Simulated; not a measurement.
# NaZr4Sb: a trial structure relaxed

Where does this trial cell of NaZr4Sb go when cell and atoms are let free?

Method: DFT PBE, scalar-relativistic, plane waves, PAW.

### 1 The system as given

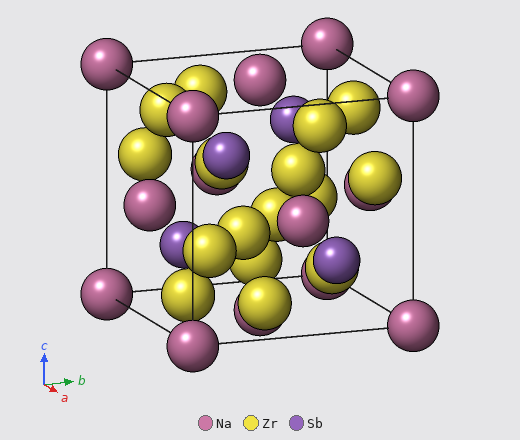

The starting structure, seen slightly off an axis (sodium pink, zirconium yellow, antimony purple). Atoms on the faces are drawn again on the opposite ones. The cell drawn here is the conventional one.

Coordinates:

```
Na Zr Sb
1.0
     0.00000    3.81512    3.81512
     3.81512    0.00000    3.81512
     3.81512    3.81512    0.00000
Na Zr Sb
1 4 1
Cartesian
  0.0000 0.0000 0.0000
  4.7689 4.7689 2.8613
  4.7689 2.8613 4.7689
  2.8613 4.7689 4.7689
  2.8613 2.8613 2.8613
  5.7227 5.7227 5.7227
```

Recipe of the guess: species swapped into a database cell of MgInCu4 (F-43m, No. 216), with Na on the Mg sites, Sb on the In sites and Zr on the Cu sites. Lengths come from tabulated atomic sizes and are only a guess.

### 2 A first look at the guess

Contents of input.yaml:

```yaml
crystal:
  lattice:
    - [0.0, 3.81512026, 3.81512026]
    - [3.81512026, 0.0, 3.81512026]
    - [3.81512026, 3.81512026, 0.0]
  atoms:
    - { symbol: Na, position: [0.0, 0.0, 0.0] }
    - { symbol: Zr, position: [0.375, 0.375, 0.875] }
    - { symbol: Zr, position: [0.375, 0.875, 0.375] }
    - { symbol: Zr, position: [0.875, 0.375, 0.375] }
    - { symbol: Zr, position: [0.375, 0.375, 0.375] }
    - { symbol: Sb, position: [0.75, 0.75, 0.75] }
basis:
  ecutwfc: 420
kpoints:
  mp_grid: { grid: [4, 4, 4] }
hamiltonian:
  xc: pbe
scf:
  occupations: { method: gaussian, width: 0.1 }
  lower_state_search: "off"
output:
  forces: true
  stress: true
  eigenvalues: true
```

Launch:

```sh
$ dft run input.yaml --threads 1 --pin off --max-ram 2048MiB --backend cpu --events-out ev --progress --plain --runs-dir out
```

What it wrote, shortened:

```text
[...]
SCF converged after 7 iterations
Free energy (F): -24702.047953 eV
[...]
E sigma→0 (E₀):  -24702.025647 eV
Entropy (-TS):   -0.044611 eV (-7.435 meV/atom)
Fermi energy:    16.016365 eV
[...]
--- Forces (eV/Å), atoms counted from 1 ---
  atom   1  Na     0.00000000    -0.00000000    -0.00000000
  atom   2  Zr     0.21662154     0.21662154    -0.21662154
  atom   3  Zr     0.21662154    -0.21662154     0.21662154
  atom   4  Zr    -0.21662154     0.21662154     0.21662154
  atom   5  Zr    -0.21662154    -0.21662154    -0.21662154
  atom   6  Sb    -0.00000000     0.00000000     0.00000000
[...]
--- Stress (GPa, compression-positive) ---
       25.729207       0.000000      -0.000000
       -0.000000      25.729207       0.000000
       -0.000000       0.000000      25.729207
  P = ⅓ Tr σ = 25.7292 GPa (257.292 kbar)
--- Band table (eV; the first three rows and the last of 8) ---
[...]
```

Run time: 3.1 s. Hardware: 1 thread of AMD EPYC 7R13 (Zen 3), shared host; peak memory 0.42 GiB.

From the probe: pressure 25.7 GPa, largest force 0.38 eV/Å, gap on this mesh none (metal). A guess like this is first relaxed loosely on the coarse mesh.

### 3 Coarse relaxation

Changes to input.yaml since step 2:

```diff
@@ -25 +25,6 @@
   eigenvalues: true
+relax:
+  adjacent_minimum: "off"
+  f_tol: 0.04
+  max_steps: 70
+  cell: { stress_tol: 0.4 }
```

Launch:

```sh
$ dft run input.yaml --threads 1 --pin off --max-ram 2048MiB --backend cpu --events-out ev --progress --plain --runs-dir out
```

What it wrote:

```text
Warning: RAYON_NUM_THREADS=1 ignored (pool sized by the plan → 1); use --threads N
Engine: dft, x86_64-unknown-linux-gnu
Pseudopotentials: kind: paw
Pseudopotential: Na, paw, valence charge 9, recommended cutoff 420 eV (normal), Na.paw
Pseudopotential: Zr, paw, valence charge 12, recommended cutoff 420 eV (normal), Zr.paw
Pseudopotential: Sb, paw, valence charge 15, recommended cutoff 420 eV (normal), Sb.paw
Functional definition: PBE
  parameter kappa = 0.804
  parameter beta = 0.06672455060314922
  exchange = pbe_x(kappa = kappa, mu = beta*pi^2/3)
  correlation = pbe_c(beta = beta)
Crystal: 6 atoms, lattice volume = 111.059 Å³
Basis set: ecut = 420 eV, 2109 PW (Γ), exchange–correlation on 80×80×80 points (8 copies of the dense FFT grid, shifted against one another)
Bands: 44, of which v1, the nominal top of the filled ones, is band 36 counted from 1 (35 counted from 0)
Symmetry: 24 space group operations
Space group: F-43m (ITA 216), of the structure as read, at distance tolerance 4.8e-5 Å
k-points: 8 of 64 (time reversal used)
Non-local potential: Na, projectors of the file, l = 0: 3, l = 1: 2, l = 2: 1
Non-local potential: Zr, projectors of the file, l = 0: 3, l = 1: 2, l = 2: 2, l = 3: 2
Non-local potential: Sb, projectors of the file, l = 0: 2, l = 1: 2, l = 2: 2, l = 3: 2
PAW form: soft (Blöchl's): semilocal exchange-correlation on the pseudo side does not see the compensation charge
PAW one-centre angular grid: Na, 110 points (default); XC on 64 Gauss nodes
PAW one-centre angular grid: Zr, 590 points (default); XC on 64 Gauss nodes
PAW one-centre angular grid: Sb, 590 points (default); XC on 64 Gauss nodes
Initial density: superposition of atomic densities (neutral atoms: chi_scale 0, normalization atom), corrected by the library's trained network
Initial wavefunctions: pseudopotential atomic-orbital guess
Functional: x = pbe(κ = 0.804, μ = 0.2195149727645171), c = pbe(β = 0.06672455060314922)
SCF iter   1: F=—  HF=-24702.058670 eV  |F-HF|=—  |Δ(HF+E_count)|=         —  Δρ=6.70e-3  dr2=6.25e-2  ethr=1.77e-3  ⟨swp⟩=6.9  Hψ=1431  notcnv=0
preconditioner: auto → Kerker (q_TF=auto, 2.538 Å⁻¹)  [metal: Δε(μ)=0.099 eV  Ē_g=4.655 eV  σ=0.100 eV  W_gap=0.45  n_scr=26 (ndim 8)  ℏωp=16.5 eV  f_vac=0.000  D(μ)=9.22/eV (n_scr^D=112)]
SCF iter   2: F=—  HF=-24702.053122 eV  |F-HF|=—  |Δ(HF+E_count)|=   5.55e-3  Δρ=4.01e-3  dr2=2.46e-2  ethr=8.68e-5  ⟨swp⟩=1.0  Hψ=416  notcnv=0
SCF iter   3: F=—  HF=-24702.048453 eV  |F-HF|=—  |Δ(HF+E_count)|=   4.67e-3  Δρ=7.63e-4  dr2=1.21e-3  ethr=3.42e-5  ⟨swp⟩=2.0  Hψ=420  notcnv=0
SCF iter   4: F=—  HF=-24702.048075 eV  |F-HF|=—  |Δ(HF+E_count)|=   3.78e-4  Δρ=3.29e-4  dr2=2.85e-4  ethr=1.67e-6  ⟨swp⟩=2.0  Hψ=569  notcnv=0
SCF iter   5: F=—  HF=-24702.047960 eV  |F-HF|=—  |Δ(HF+E_count)|=   1.16e-4  Δρ=1.43e-4  dr2=4.27e-5  ethr=3.95e-7  ⟨swp⟩=2.0  Hψ=581  notcnv=0
SCF iter   6: F=—  HF=-24702.047953 eV  |F-HF|=—  |Δ(HF+E_count)|=   6.61e-6  Δρ=3.17e-5  dr2=1.07e-6  ethr=5.93e-8  ⟨swp⟩=2.0  Hψ=446  notcnv=0
SCF iter   7: F=-24702.047953 eV  HF=-24702.047953 eV  |F-HF|=5.52e-9  |Δ(HF+E_count)|=   6.28e-8  Δρ=8.27e-6  dr2=5.55e-8  ethr=1.39e-10  ⟨swp⟩=8.0  Hψ=1617  notcnv=0
SCF 1 converged in 7 iterations: F = -24702.047953 eV  dr2 = 5.55e-8
relax step   1: F+E_penalty+E_count = -24702.04795312 eV  Δ(F+E_penalty+E_count) = +0.000e0 eV  max|allowed force component| = 2.166e-1 eV/Å  Δτ_max = 0.0000 Å  P = +25.729 GPa  Ω = 111.059 Å³  (7 SCF iters, dr2 threshold 1.00e-7 eV, accepted)
Crystal: 6 atoms, lattice volume = 128.106 Å³
Basis set: ecut = 420 eV, 2445 PW (Γ), exchange–correlation on 80×80×80 points (8 copies of the dense FFT grid, shifted against one another)
Initial density: handed on by an earlier stage of this run
Initial wavefunctions: those handed on with the density
iter 1 solved again at ethr=2.03e-3 eV; its pass at ethr=3.10e-3 eV (dr2=1.46e0 eV) is discarded
SCF iter   1: F=—  HF=-24704.122635 eV  |F-HF|=—  |Δ(HF+E_count)|=         —  Δρ=1.68e-2  dr2=1.48e0  ethr=2.03e-3  ⟨swp⟩=1.0  Hψ=1776  notcnv=0
preconditioner: auto → Resta (q_TF=auto, 2.478 Å⁻¹)  ε∞=13.9  [insulator: Δε(μ)=0.138 eV  Ē_g=4.286 eV  σ=0.100 eV  W_gap=0.56  n_scr=26 (ndim 8)  ℏωp=15.4 eV  f_vac=0.000  D(μ)=7.96/eV (n_scr^D=64)  ε∞_Penn≈13.9]
SCF iter   2: F=—  HF=-24703.849149 eV  |F-HF|=—  |Δ(HF+E_count)|=   2.73e-1  Δρ=7.67e-3  dr2=2.84e-1  ethr=2.03e-3  ⟨swp⟩=2.2  Hψ=493  notcnv=0
preconditioner: auto → Kerker (q_TF=auto, 2.478 Å⁻¹)  [metal: Δε(μ)=0.020 eV  Ē_g=4.201 eV  σ=0.100 eV  W_gap=0.11  n_scr=26 (ndim 8)  ℏωp=15.4 eV  f_vac=0.000  D(μ)=9.41/eV (n_scr^D=112)]
SCF iter   3: F=—  HF=-24703.779040 eV  |F-HF|=—  |Δ(HF+E_count)|=   7.01e-2  Δρ=1.91e-3  dr2=1.29e-2  ethr=3.94e-4  ⟨swp⟩=2.0  Hψ=503  notcnv=0  defer=13
SCF iter   4: F=—  HF=-24703.775546 eV  |F-HF|=—  |Δ(HF+E_count)|=   3.49e-3  Δρ=7.09e-4  dr2=1.43e-3  ethr=1.79e-5  ⟨swp⟩=2.0  Hψ=425  notcnv=0  defer=13
SCF iter   5: F=—  HF=-24703.775105 eV  |F-HF|=—  |Δ(HF+E_count)|=   4.42e-4  Δρ=2.36e-4  dr2=1.74e-4  ethr=1.98e-6  ⟨swp⟩=2.0  Hψ=403  notcnv=0  defer=13
SCF iter   6: F=—  HF=-24703.775044 eV  |F-HF|=—  |Δ(HF+E_count)|=   6.07e-5  Δρ=1.04e-4  dr2=7.47e-6  ethr=2.42e-7  ⟨swp⟩=2.0  Hψ=625  notcnv=0  defer=13
SCF iter   7: F=—  HF=-24703.775041 eV  |F-HF|=—  |Δ(HF+E_count)|=   3.21e-6  Δρ=3.03e-5  dr2=1.06e-6  ethr=1.04e-8  ⟨swp⟩=2.0  Hψ=619  notcnv=0  defer=13
SCF iter   8: F=-24703.775041 eV  HF=-24703.775041 eV  |F-HF|=1.29e-8  |Δ(HF+E_count)|=   1.04e-7  Δρ=7.87e-6  dr2=9.51e-8  ethr=8.33e-10  ⟨swp⟩=9.6  Hψ=1464  notcnv=0
SCF 2 converged in 8 iterations: F = -24703.775041 eV  dr2 = 9.51e-8
relax step   2: F+E_penalty+E_count = -24703.77504061 eV  Δ(F+E_penalty+E_count) = -1.727e0 eV  max|allowed force component| = 1.480e-2 eV/Å  Δτ_max = 0.0133 Å  P = +8.548 GPa  Ω = 128.106 Å³  energy of the carried Pulay correction = -3.619e-3 eV  (8 SCF iters, dr2 threshold 6.00e-7 eV, accepted)
Crystal: 6 atoms, lattice volume = 138.646 Å³
Basis set: ecut = 420 eV, 2733 PW (Γ), exchange–correlation on 80×80×80 points (8 copies of the dense FFT grid, shifted against one another)
iter 1 solved again at ethr=6.47e-4 eV; its pass at ethr=3.10e-3 eV (dr2=4.66e-1 eV) is discarded
SCF iter   1: F=—  HF=-24704.230474 eV  |F-HF|=—  |Δ(HF+E_count)|=         —  Δρ=8.72e-3  dr2=4.74e-1  ethr=6.47e-4  ⟨swp⟩=1.0  Hψ=1659  notcnv=0
preconditioner: auto → Kerker (q_TF=auto, 2.446 Å⁻¹)  [metal: Δε(μ)=0.068 eV  Ē_g=3.973 eV  σ=0.100 eV  W_gap=0.36  n_scr=26 (ndim 8)  ℏωp=14.8 eV  f_vac=0.000  D(μ)=7.47/eV (n_scr^D=64)]
SCF iter   2: F=—  HF=-24704.153822 eV  |F-HF|=—  |Δ(HF+E_count)|=   7.67e-2  Δρ=4.83e-3  dr2=1.44e-1  ethr=6.47e-4  ⟨swp⟩=2.0  Hψ=439  notcnv=0
SCF iter   3: F=—  HF=-24704.121184 eV  |F-HF|=—  |Δ(HF+E_count)|=   3.26e-2  Δρ=9.37e-4  dr2=1.70e-3  ethr=2.00e-4  ⟨swp⟩=2.0  Hψ=490  notcnv=0
SCF iter   4: F=—  HF=-24704.120902 eV  |F-HF|=—  |Δ(HF+E_count)|=   2.82e-4  Δρ=3.51e-4  dr2=4.12e-4  ethr=2.35e-6  ⟨swp⟩=2.8  Hψ=612  notcnv=0
SCF iter   5: F=—  HF=-24704.120808 eV  |F-HF|=—  |Δ(HF+E_count)|=   9.39e-5  Δρ=1.13e-4  dr2=4.58e-5  ethr=5.72e-7  ⟨swp⟩=2.0  Hψ=411  notcnv=0
SCF iter   6: F=—  HF=-24704.120793 eV  |F-HF|=—  |Δ(HF+E_count)|=   1.51e-5  Δρ=3.72e-5  dr2=3.60e-6  ethr=6.36e-8  ⟨swp⟩=2.0  Hψ=452  notcnv=0
SCF iter   7: F=-24704.120792 eV  HF=-24704.120792 eV  |F-HF|=2.07e-7  |Δ(HF+E_count)|=   6.72e-7  Δρ=1.17e-5  dr2=2.86e-7  ethr=8.33e-10  ⟨swp⟩=8.8  Hψ=1366  notcnv=0
SCF 3 converged in 7 iterations: F = -24704.120792 eV  dr2 = 2.86e-7
relax step   3: F+E_penalty+E_count = -24704.12079224 eV  Δ(F+E_penalty+E_count) = -3.458e-1 eV  max|allowed force component| = 1.555e-2 eV/Å  Δτ_max = 0.0026 Å  P = +2.459 GPa  Ω = 138.646 Å³  energy of the carried Pulay correction = -5.612e-3 eV  (7 SCF iters, dr2 threshold 6.00e-7 eV, accepted)
[... 13 lines left out ...]
relax step   4: F+E_penalty+E_count = -24704.16140512 eV  Δ(F+E_penalty+E_count) = -4.061e-2 eV  max|allowed force component| = 1.069e-2 eV/Å  Δτ_max = 0.0008 Å  P = +0.376 GPa  Ω = 143.403 Å³  energy of the carried Pulay correction = -6.458e-3 eV  (6 SCF iters, dr2 threshold 6.00e-7 eV, accepted)
[... 9 lines left out ...]
relax step   5: F+E_penalty+E_count = -24704.17168869 eV  Δ(F+E_penalty+E_count) = -1.028e-2 eV  max|allowed force component| = 1.022e-2 eV/Å  Δτ_max = 0.0000 Å  P = +0.479 GPa  Ω = 143.403 Å³  stress off target by 4.79e-1 GPa  SCF on the basis re-selected at this cell (its energy is not comparable with the rows above)  (5 SCF iters)
[... 10 lines left out ...]
relax step   6: F+E_penalty+E_count = -24704.17340381 eV  Δ(F+E_penalty+E_count) = -1.715e-3 eV  max|allowed force component| = 2.707e-3 eV/Å  Δτ_max = 0.0009 Å  P = +0.035 GPa  Ω = 144.545 Å³  energy of the carried Pulay correction = -1.507e-4 eV  (5 SCF iters, dr2 threshold 5.73e-7 eV, accepted)
iter 1 solved again at ethr=9.06e-8 eV; its pass at ethr=3.10e-3 eV (dr2=6.53e-5 eV) is discarded
SCF iter   1: F=—  HF=-24704.173525 eV  |F-HF|=—  |Δ(HF+E_count)|=         —  Δρ=5.07e-5  dr2=4.45e-7  ethr=9.06e-8  ⟨swp⟩=3.4  Hψ=2473  notcnv=0
preconditioner: auto → Kerker (q_TF=auto, 2.429 Å⁻¹)  [metal: Δε(μ)=0.059 eV  Ē_g=3.764 eV  σ=0.100 eV  W_gap=0.32  n_scr=26 (ndim 8)  ℏωp=14.5 eV  f_vac=0.000  D(μ)=7.43/eV (n_scr^D=64)]
SCF iter   2: F=—  HF=-24704.173547 eV  |F-HF|=—  |Δ(HF+E_count)|=   2.20e-5  Δρ=2.64e-5  dr2=2.39e-7  ethr=6.18e-10  ⟨swp⟩=2.0  Hψ=425  notcnv=0
SCF iter   3: F=—  HF=-24704.173552 eV  |F-HF|=—  |Δ(HF+E_count)|=   5.03e-6  Δρ=5.99e-6  dr2=2.21e-8  ethr=3.32e-10  ⟨swp⟩=2.0  Hψ=418  notcnv=0
SCF iter   4: F=-24704.173552 eV  HF=-24704.173552 eV  |F-HF|=1.10e-8  |Δ(HF+E_count)|=   2.35e-7  Δρ=1.37e-6  dr2=1.31e-9  ethr=5.33e-12  ⟨swp⟩=5.4  Hψ=1481  notcnv=0
SCF 7 converged in 4 iterations: F = -24704.173552 eV  dr2 = 1.31e-9
relax step   7: F+E_penalty+E_count = -24704.17355227 eV  Δ(F+E_penalty+E_count) = -1.485e-4 eV  max|allowed force component| = 2.718e-3 eV/Å  Δτ_max = 0.0000 Å  P = +0.034 GPa  Ω = 144.545 Å³  stress off target by 3.36e-2 GPa  SCF on the basis re-selected at this cell (its energy is not comparable with the rows above)  (4 SCF iters)
basis re-selected at this cell: Δ(F+E_penalty+E_count) = -1.485e-4 eV, ΔP = -0.002 GPa vs the last step (what re-selecting the basis moved, of the pressure what is left beyond the Pulay correction that the steps carried, after the strain that the cell walked since its last selection, with what the two solves' SCF thresholds leave and, on support functions, any second-order correction that the steps lacked; it is no measure of the basis error at this ecutwfc). This SCF's stress stands 3.36e-2 GPa from its target on what of the cell is left free (relax.cell.stress_tol is 4.00e-1 GPa) and its largest allowed force component is 2.72e-3 eV/Å (relax.f_tol is 4.00e-2 eV/Å): within both
SCF converged after 4 iterations
Free energy (F): -24704.173552 eV
Harris-Foulkes:  -24704.173552 eV  (|F-HF|=1.10e-8)
Internal energy: -24704.136402 eV  (E = F + TS)
E sigma→0 (E₀):  -24704.154977 eV
Entropy (-TS):   -0.037151 eV (-6.192 meV/atom)
Fermi energy:    11.781377 eV
--- Per-component energies (eV) ---
  E_band       = -772.575713
  E_kinetic    = 1665.462635
  E_local      = -5489.907415  (includes V_loc(G=0)·N_el)
  E_nonlocal   = 807.501629
  E_hartree    = 2007.560168
  E_xc         = -823.381043
  E_vxc        = -909.577218  (∫ρ·V_xc dr)
  E_paw        = -16658.434548  (= ΣΔE_a)
  E_vpaw       = -861.175614  (= ΣTr[D̂ρ^β])
  E_aug_tail   = 0.000069  (compensation charges beyond the density's cutoff)
  E_ewald      = -6212.937897
  E_smearing   = -0.037151  (= −TS)
  E_closure    = 0.000000  (closes the sum)
  Σ components = -24704.173552   (vs F -24704.173552, Δ=0.00e0)
--- Forces (eV/Å), atoms counted from 1 ---
  atom   1  Na    -0.00000000    -0.00000000    -0.00000000
  atom   2  Zr    -0.00271757    -0.00271757     0.00271757
  atom   3  Zr    -0.00271757     0.00271757    -0.00271757
  atom   4  Zr     0.00271757    -0.00271757    -0.00271757
  atom   5  Zr     0.00271757     0.00271757     0.00271757
  atom   6  Sb     0.00000000     0.00000000     0.00000000
  max |Σ_I F_I| component: 4.39e-17 eV/Å
--- Stress (GPa, compression-positive) ---
        0.033587      -0.000000      -0.000000
       -0.000000       0.033587       0.000000
       -0.000000      -0.000000       0.033587
  P = ⅓ Tr σ = 0.0336 GPa (0.336 kbar)
--- Band table (eV; the first three rows and the last of 8) ---
  k-point 0: bands = ["-39.8682", "-36.9258", "-36.6760", "-36.6760", "-36.6760", "-17.4220", "-17.4220", "-17.4190", "-17.4190", "-17.4190", "-15.9503", "-15.3044", "-15.3044", "-15.3044", "-15.0991", "-15.0991", "-14.5134", "-14.5134", "-14.5134", "-14.2252", "-14.2252", "-14.2252", "-11.8034", "-11.8034", "-11.8034", "2.0862", "7.6541", "8.4743", "8.4743", "8.4743", "9.7594", "9.7594", "9.7594", "10.2218", "11.0748", "11.0748", "12.3115", "12.3115", "12.3115", "15.0649", "15.0649", "15.0649", "15.0880", "15.0880"]
  k-point 1: bands = ["-39.8682", "-36.9005", "-36.7027", "-36.6761", "-36.6761", "-17.4217", "-17.4217", "-17.4189", "-17.4189", "-17.4187", "-15.8163", "-15.2517", "-15.2480", "-15.2480", "-15.0554", "-15.0554", "-14.6029", "-14.6029", "-14.5132", "-14.4498", "-14.2489", "-14.2489", "-11.8040", "-11.8032", "-11.8032", "2.2167", "7.5353", "8.5308", "8.6773", "8.6773", "9.7785", "10.0735", "10.0735", "11.2271", "11.2271", "11.2487", "11.9305", "12.1925", "12.1925", "13.6678", "13.6678", "13.8998", "14.9388", "14.9388"]
  k-point 2: bands = ["-39.8682", "-36.8653", "-36.7393", "-36.6761", "-36.6761", "-17.4212", "-17.4212", "-17.4188", "-17.4188", "-17.4184", "-15.6749", "-15.2093", "-15.2093", "-15.0202", "-14.8874", "-14.8874", "-14.8602", "-14.8066", "-14.8066", "-14.5131", "-14.2652", "-14.2652", "-11.8046", "-11.8030", "-11.8030", "2.3540", "7.2707", "8.9027", "8.9193", "8.9193", "10.0367", "10.4211", "10.4211", "11.4051", "11.4051", "11.6964", "12.1828", "12.4422", "12.4422", "12.5340", "12.5340", "12.8545", "14.4750", "14.5547"]
  k-point 7: bands = ["-39.8682", "-36.8136", "-36.7916", "-36.6763", "-36.6763", "-17.4212", "-17.4207", "-17.4188", "-17.4186", "-17.4184", "-15.3720", "-15.3214", "-15.1238", "-15.1135", "-14.9110", "-14.8941", "-14.8578", "-14.8517", "-14.6365", "-14.6337", "-14.3670", "-14.3657", "-11.8041", "-11.8033", "-11.8032", "2.4233", "8.0355", "8.3416", "8.3878", "10.2327", "10.2543", "10.3328", "11.0266", "11.0809", "11.1363", "11.2214", "11.8461", "12.1307", "12.1726", "12.8289", "13.0399", "13.3757", "13.4813", "13.7396"]
--- Relaxed structure (5 steps of the walk, 5 accepted, 2 SCFs on fresh bases) ---
  F+E_penalty+E_count = -24704.17355227 eV   max|allowed force component| = 2.718e-3 eV/Å   (the final SCF, on the basis selected at the relaxed cell)
  cell:  # Å, volume = 144.5448 Å³
    - [3.528545132780196e-33, 4.1654073829726315, 4.1654073829726315]
    - [4.1654073829726315, 9.80859116332401e-34, 4.1654073829726315]
    - [4.1654073829726315, 4.1654073829726315, 1.655995910691067e-33]
  atoms:
    - { symbol: Na, position: [-2.7234451633387435e-20, -2.2498025262363908e-20, 6.986228897260315e-20] }
    - { symbol: Zr, position: [0.37393358033947927, 0.37393358033947927, 0.8781992589815621] }
    - { symbol: Zr, position: [0.37393358033947927, 0.8781992589815621, 0.3739335803394793] }
    - { symbol: Zr, position: [0.8781992589815621, 0.37393358033947927, 0.3739335803394793] }
    - { symbol: Zr, position: [0.37393358033947927, 0.37393358033947927, 0.37393358033947927] }
    - { symbol: Sb, position: [0.7499999999999999, 0.7499999999999999, 0.7499999999999999] }
```

Wall time 25 s (1 thread of AMD EPYC 7R13 (Zen 3), shared host); peak memory 0.46 GiB.

Relaxation path:

| step | E - E(step 1) (eV/cell) | largest force component (eV/Å) | pressure (GPa) | volume (Å³) |
| --- | --- | --- | --- | --- |
| 1 | 0.0000 | 0.2166 | 25.73 | 111.06 |
| 2 | -1.7271 | 0.0148 | 8.55 | 128.11 |
| 3 | -2.0728 | 0.0155 | 2.46 | 138.65 |
| 4 | -2.1135 | 0.0107 | 0.38 | 143.40 |
| 5 | -2.1237 | 0.0102 | 0.48 | 143.40 |
| 6 | -2.1255 | 0.0027 | 0.04 | 144.54 |
| 7 | -2.1256 | 0.0027 | 0.03 | 144.54 |

Step 1 is the start. Steps 5, 7 each repeat the geometry before them on a plane-wave basis chosen anew, so the energy can jump there without any move.

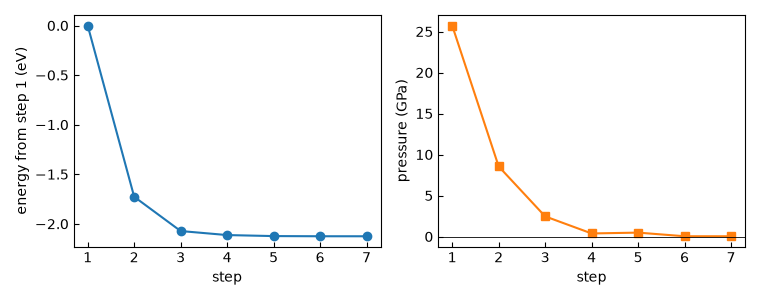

Energy and pressure along the relaxation.

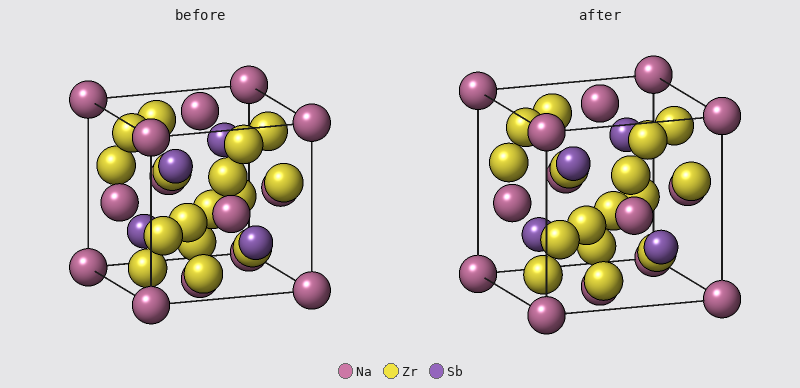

The structure before (left) and after (right) the relaxation, drawn at the same scale.

Lengths and angles in the start's conventional setting:

|  | before | after | change |
| --- | --- | --- | --- |
| a (Å) | 7.630 | 8.331 | +9.2 % |
| b (Å) | 7.630 | 8.331 | +9.2 % |
| c (Å) | 7.630 | 8.331 | +9.2 % |
| volume (Å³/atom) | 18.51 | 24.09 | +30.2 % |
| shortest distance (Å) | 2.698 | 2.920 | +8.3 % |
| space group (0.01 Å) | F-43m | F-43m | same |

The run keeps the 24 symmetry operations of the start, so it could not have lowered the symmetry.

[end of part 1 of 2]
